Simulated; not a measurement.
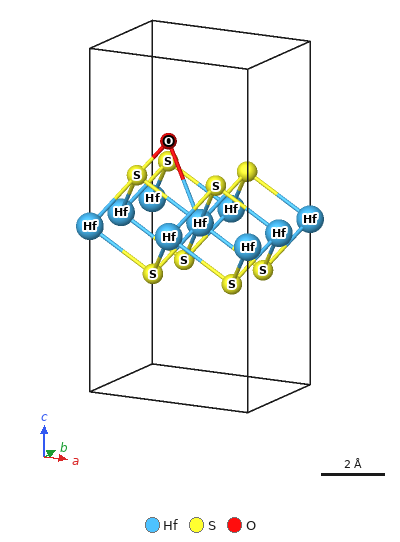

*The starting structure (ball-and-stick view of the cell of the calculation, with the vacuum cut short, seen slightly off an axis). An atom can appear more than once, as a periodic image.*

# Geometry relaxation of Hf₄S₈O (part 1 of 3)

The run: geometry relaxation of Hf₄S₈O (slab, 13 atoms in the cell). Method and program: DFT PBE+D3(BJ), scalar-relativistic, plane waves, PAW, PAW set soft_1, spin-polarised.

The input holds or restrains some coordinates. Forces given for the steps count only the free coordinates.

## Output
```
Engine: dft, aarch64-unknown-linux-gnu
Pseudopotentials: kind: paw
Pseudopotential: Hf, paw, valence charge 26, recommended cutoff 420 eV (normal), [file]
Pseudopotential: S, paw, valence charge 6, recommended cutoff 420 eV (normal), [file]
Pseudopotential: O, paw, valence charge 6, recommended cutoff 420 eV (normal), [file]
Functional definition: PBE
  parameter kappa = 0.804
  parameter beta = 0.06672455060314922
  exchange = pbe_x(kappa = kappa, mu = beta*pi^2/3)
  correlation = pbe_c(beta = beta)
Crystal: 13 atoms, lattice volume = 835.050 Å³
Basis set: ecut = 420 eV, 16249 PW (Γ), exchange–correlation on 100×100×250 points (8 copies of the dense FFT grid, shifted against one another)
Bands: 96, of which v1, the nominal top of the filled ones, is band 79 counted from 1 (78 counted from 0)
Symmetry: 2 space group operations
k-points: 13 of 36 (time reversal used)
Non-local potential: Hf, projectors of the file, l = 0: 3, l = 1: 2, l = 2: 2, l = 3: 3
Non-local potential: S, projectors of the file, l = 0: 2, l = 1: 2, l = 2: 1
Non-local potential: O, projectors of the file, l = 0: 2, l = 1: 2, l = 2: 1
PAW form: soft (Blöchl's): semilocal exchange-correlation on the pseudo side does not see the compensation charge
PAW one-centre angular grid: Hf, 590 points (default); XC on 64 Gauss nodes
PAW one-centre angular grid: S, 110 points (default); XC on 64 Gauss nodes
PAW one-centre angular grid: O, 110 points (default); XC on 64 Gauss nodes
Initial density: superposition of atomic densities (neutral atoms: chi_scale 0, normalization atom)
Starting moments: Σ|m| = 2 μB on 1 of 13 sites
Initial wavefunctions: pseudopotential atomic-orbital guess
Functional: x = pbe(κ = 0.804, μ = 0.2195149727645171), c = pbe(β = 0.06672455060314922)
SCF iter   1: F=—  HF=-70691.285211 eV  |F-HF|=—  |Δ(HF+E_count)|=         —  Δρ=2.46e-2 (↑1.91e-2 ↓2.46e-2)  dr2=1.25e1  dr2_m=1.73e0  M=0.161 μB ∫|m|=0.858 μB  β_m=0.33  ethr=3.10e-3  p=-0.000 e·Å  D=-2.71e-6 V/Å  ΔV_dip=0.00 eV  dr2_dipole=1.28e-2  V_vac-E_F(+/−)=5.97/5.97 eV  ⟨swp⟩=8.2  Hψ=11675  notcnv=0  defer=21
Mixer restart at iter 1: flushing history
efield: sawtooth ramp at fractional position 0.8070 (placed from the atoms, in the widest stretch of the axis that holds none; the zero of the levels goes with the place), width 0.0400; the density the first Hamiltonian is built on has a dipole p = -0.000 e·Å; the dipole correction subtracts the counter field D = -2.71e-6 V/Å, which shifts the + side's vacuum level by +0.00 eV against the − side's; the planar-averaged density in the ramp window peaks in size at 2.8e-6 e/Å³
preconditioner: auto → LDOS  [metal: Δε(μ)=0.041 eV  Ē_g=11.622 eV  σ=0.050 eV  W_gap=0.43  n_scr=138 (ndim 8)  ℏωp=14.4 eV  f_vac=0.649  D(μ)=2.22/eV (n_scr^D=4)]
spin=Collinear: LDOS preconditioning applied to the charge; magnetization (m = ρ↑ − ρ↓) channel mixes plain (no charge-response kernel on spin).
SCF iter   2: F=—  HF=-70689.925782 eV  |F-HF|=—  |Δ(HF+E_count)|=    1.36e0  Δρ=1.65e-2 (↑1.30e-2 ↓1.65e-2)  dr2=2.48e0  dr2_m=1.12e0  M=0.002 μB ∫|m|=0.711 μB  β_m=0.30  ethr=3.10e-3  p=0.005 e·Å  D=1.12e-3 V/Å  ΔV_dip=-0.02 eV  dr2_dipole=1.91e-3  V_vac-E_F(+/−)=5.95/5.97 eV  ⟨swp⟩=3.2  Hψ=4713  notcnv=0  defer=276  κ⁻¹=1.0e0(r=1)
preconditioner: auto → Resta (q_TF=auto, 2.067 Å⁻¹)  ε∞=2.5  [insulator: Δε(μ)=0.142 eV  Ē_g=11.788 eV  σ=0.050 eV  W_gap=0.96  n_scr=138 (ndim 8)  ℏωp=14.4 eV  f_vac=0.654  D(μ)=0.13/eV (n_scr^D=0)  ε∞_Penn≈2.5  vacuum switching on, ρ_ref=1.0e-2 e/Å³]
spin=Collinear: Resta preconditioning applied to the charge; magnetization (m = ρ↑ − ρ↓) channel mixes plain (no charge-response kernel on spin).
density mixer auto → broyden: gapped, with many states about μ (density of states about μ 0.29 of a free-electron gas's, 138 screened modes)
SCF iter   3: F=—  HF=-70690.758595 eV  |F-HF|=—  |Δ(HF+E_count)|=   8.33e-1  Δρ=9.24e-3 (↑8.79e-3 ↓9.24e-3)  dr2=4.12e-1  dr2_m=4.71e-1  M=0.000 μB ∫|m|=0.490 μB  β_m=0.53  ethr=1.57e-3  p=-0.048 e·Å  D=-1.04e-2 V/Å  ΔV_dip=0.19 eV  dr2_dipole=7.49e-4  V_vac-E_F(+/−)=6.03/5.84 eV  ⟨swp⟩=3.0  Hψ=4412  notcnv=0  defer=276  κ⁻¹=3.9e-2(r=2)
SCF iter   4: F=—  HF=-70691.234793 eV  |F-HF|=—  |Δ(HF+E_count)|=   4.76e-1  Δρ=3.42e-3 (↑3.42e-3 ↓3.38e-3)  dr2=7.92e-2  dr2_m=6.67e-2  M=0.000 μB ∫|m|=0.240 μB  β_m=0.33  ethr=2.61e-4  p=-0.086 e·Å  D=-1.87e-2 V/Å  ΔV_dip=0.34 eV  dr2_dipole=2.82e-3  V_vac-E_F(+/−)=6.11/5.77 eV  ⟨swp⟩=2.8  Hψ=4209  notcnv=0  defer=284  κ⁻¹=9.2e-3(r=3)
SCF iter   5: F=—  HF=-70691.310958 eV  |F-HF|=—  |Δ(HF+E_count)|=         —  Δρ=1.83e-3 (↑1.83e-3 ↓1.23e-3)  dr2=1.99e-2  dr2_m=1.27e-2  M=0.000 μB ∫|m|=0.090 μB  β_m=0.38  ethr=5.02e-5  p=-0.126 e·Å  D=-2.73e-2 V/Å  ΔV_dip=0.50 eV  dr2_dipole=7.79e-5  V_vac-E_F(+/−)=6.24/5.74 eV  ⟨swp⟩=2.8  Hψ=4720  notcnv=0  defer=288  κ⁻¹=9.2e-3(r=3)
SCF iter   6: F=—  HF=-70691.299951 eV  |F-HF|=—  |Δ(HF+E_count)|=   1.10e-2  Δρ=8.34e-4 (↑8.34e-4 ↓5.08e-4)  dr2=5.55e-3  dr2_m=1.74e-3  M=0.000 μB ∫|m|=0.050 μB  β_m=0.31  ethr=1.26e-5  p=-0.131 e·Å  D=-2.84e-2 V/Å  ΔV_dip=0.52 eV  dr2_dipole=2.43e-5  V_vac-E_F(+/−)=6.28/5.76 eV  ⟨swp⟩=2.0  Hψ=4151  notcnv=0  defer=288  κ⁻¹=1.0e-3(r=4)
SCF iter   7: F=—  HF=-70691.300290 eV  |F-HF|=—  |Δ(HF+E_count)|=   3.39e-4  Δρ=2.99e-4 (↑2.99e-4 ↓2.43e-4)  dr2=7.34e-4  dr2_m=3.13e-4  M=0.000 μB ∫|m|=0.025 μB  β_m=0.30  ethr=3.51e-6  p=-0.131 e·Å  D=-2.85e-2 V/Å  ΔV_dip=0.52 eV  dr2_dipole=2.39e-7  V_vac-E_F(+/−)=6.29/5.77 eV  ⟨swp⟩=2.4  Hψ=4320  notcnv=0  defer=288  κ⁻¹=7.5e-5(r=5)
SCF iter   8: F=—  HF=-70691.301120 eV  |F-HF|=—  |Δ(HF+E_count)|=   8.31e-4  Δρ=1.19e-4 (↑1.19e-4 ↓1.06e-4)  dr2=1.24e-4  dr2_m=6.14e-5  M=0.000 μB ∫|m|=0.011 μB  β_m=0.82  ethr=4.65e-7  p=-0.132 e·Å  D=-2.87e-2 V/Å  ΔV_dip=0.53 eV  dr2_dipole=6.76e-6  V_vac-E_F(+/−)=6.29/5.76 eV  ⟨swp⟩=2.8  Hψ=4675  notcnv=0  defer=288  κ⁻¹=1.2e-5(r=6)
SCF iter   9: F=—  HF=-70691.301456 eV  |F-HF|=—  |Δ(HF+E_count)|=   3.36e-4  Δρ=4.22e-5 (↑4.22e-5 ↓3.87e-5)  dr2=3.21e-5  dr2_m=3.52e-6  M=0.000 μB ∫|m|=0.003 μB  β_m=0.30  ethr=7.82e-8  p=-0.131 e·Å  D=-2.85e-2 V/Å  ΔV_dip=0.52 eV  dr2_dipole=1.08e-6  V_vac-E_F(+/−)=6.28/5.76 eV  ⟨swp⟩=2.9  Hψ=4771  notcnv=0  defer=288  κ⁻¹=3.0e-6(r=7)
SCF iter  10: F=—  HF=-70691.301494 eV  |F-HF|=—  |Δ(HF+E_count)|=   3.81e-5  Δρ=2.49e-5 (↑2.49e-5 ↓2.40e-5)  dr2=7.88e-6  dr2_m=1.58e-6  M=0.000 μB ∫|m|=0.001 μB  β_m=0.52  ethr=2.03e-8  p=-0.131 e·Å  D=-2.83e-2 V/Å  ΔV_dip=0.52 eV  dr2_dipole=2.95e-7  V_vac-E_F(+/−)=6.28/5.76 eV  ⟨swp⟩=2.9  Hψ=4317  notcnv=0  defer=288  κ⁻¹=3.6e-7(r=8)
SCF iter  11: F=—  HF=-70691.301498 eV  |F-HF|=—  |Δ(HF+E_count)|=   3.39e-6  Δρ=8.33e-6 (↑6.95e-6 ↓8.33e-6)  dr2=1.16e-6  dr2_m=1.47e-7  M=0.000 μB ∫|m|=0.000 μB  β_m=0.30  ethr=4.99e-9  p=-0.130 e·Å  D=-2.82e-2 V/Å  ΔV_dip=0.52 eV  dr2_dipole=1.14e-8  V_vac-E_F(+/−)=6.28/5.76 eV  ⟨swp⟩=2.5  Hψ=4470  notcnv=0  defer=288  κ⁻¹=2.0e-7(r=8)
SCF iter  12: F=—  HF=-70691.301499 eV  |F-HF|=—  |Δ(HF+E_count)|=   1.11e-6  Δρ=3.05e-6 (↑3.01e-6 ↓3.05e-6)  dr2=2.42e-7  dr2_m=2.62e-8  M=0.000 μB ∫|m|=0.000 μB  β_m=0.30  ethr=7.33e-10  p=-0.130 e·Å  D=-2.81e-2 V/Å  ΔV_dip=0.52 eV  dr2_dipole=1.80e-8  V_vac-E_F(+/−)=6.28/5.76 eV  ⟨swp⟩=21.3  Hψ=26688  notcnv=0  κ⁻¹=3.8e-7(r=8)
SCF iter  13: F=-70691.301499 eV  HF=-70691.301499 eV  |F-HF|=1.72e-8  |Δ(HF+E_count)|=   1.19e-7  Δρ=1.40e-6 (↑1.40e-6 ↓1.04e-6)  dr2=4.56e-8  dr2_m=2.99e-9  M=0.000 μB ∫|m|=0.000 μB  ethr=1.53e-10  p=-0.130 e·Å  D=-2.82e-2 V/Å  ΔV_dip=0.52 eV  dr2_dipole=3.12e-9  V_vac-E_F(+/−)=6.28/5.76 eV  ⟨swp⟩=10.2  Hψ=18760  notcnv=0
WARN: the starting moments were not kept: the SCF closed with an absolute magnetisation of 6.6e-5 μB, where they sum to 2 μB in size (1 site). That is at most 0.1 of that sum. Measured as dr2_m measures the in/out step, that magnetisation stands 2.6e-10 eV from none, at or under the dr2_threshold of 1.6e-5 eV: it is no larger than a step whose dr2_m would equal this threshold. The system may hold no moment; this SCF shows only that its start led to no more than that. To try another start: raise the starting moments (crystal.atoms[].spin, magnetization.per_species, magnetization.initial_magnetization, or on a non-collinear deck that types none of these the spinor_matrix: blocks that start its atoms; where the total moment is fixed, keep their sum and leave initial_magnetization as it is; typed ones take the place of any that the run laid by itself, positive ones on a crystal's lanthanoids without a Hubbard term where scf.initial_density.shell_occupations: [] is typed) or, if the notice of its spin-set hold's release reads "site moments contracting" or "site moments show no strong build", lengthen the hold (scf.mixing.spin_hold: { on: { confirm: 4 } }). Each may lead to a state that holds a moment. A second SCF, from the converged charge density, with the starting moments and any scf.initial_density.shell_occupations laid on it anew, would have followed, and was not run: the deck does not ask for one (magnetization.retry_lost_moments is false, the default). To let it run, set magnetization.retry_lost_moments: true and run the deck again, where that key's refused combinations let it; where memory then withholds it, that run's warning says so.
SCF 1 converged in 13 iterations: F = -70691.301499 eV  dr2 = 4.56e-8
  greatest PAW one-centre occupation: 0.999 electrons in one spin orbital (limit 2), on the Hf atom at site 2 (counted from 0), in its partial waves of l = 0
relax step   1: F+E_penalty+E_count = -70691.30149880 eV  Δ(F+E_penalty+E_count) = +0.000e0 eV  max|allowed force component| = 4.890e-2 eV/Å  Δτ_max = 0.0000 Å  (13 SCF iters, dr2 threshold 1.56e-5 eV, accepted)
Initial density: handed on by an earlier stage of this run
Starting moments: Σ|m| = 2 μB on 1 of 13 sites; this step starts from the density that it was given
Initial wavefunctions: those handed on with the density
iter 1 solved again at ethr=4.26e-9 eV; its pass at ethr=3.10e-3 eV (dr2=6.74e-6 eV) is discarded
```

A run of the PBE+D3(BJ) relaxation behind this (13 atoms in its input) took 4.5 min of wall time on 4 threads of Arm Neoverse V2, with a peak memory of 2.8 GiB. The command was `dft run input.yaml --threads 4 --pin off --max-ram 12288MiB --backend cpu --events-out ev --progress --plain --runs-dir out`. The host was shared, so the time is rough. The program was a development build.
